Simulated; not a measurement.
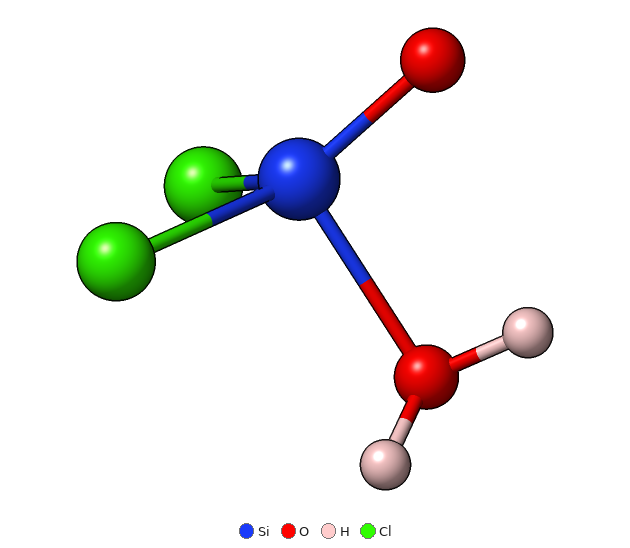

Sticks follow a distance rule. Harmonic vibrations computed with RKS PBE0-D4/def2-TZVP at a stationary point of the same level.

Is this a minimum or a saddle point?

Answer. A minimum: no imaginary frequency, and the lowest mode lies at 164 cm⁻¹.

List the wavenumbers.

Answer. 15 modes: 164, 164, 200, 240, 281, 297, 431, 479, 546, 665, 785, 1244, 1588, 3681, 3819 cm⁻¹.

A run of the PBE0-D4/def2-TZVP vibrational analysis behind this (7 atoms in its input) took 98 s on 4 threads of Arm Neoverse V1. The host was shared with other jobs. The program was a development build.
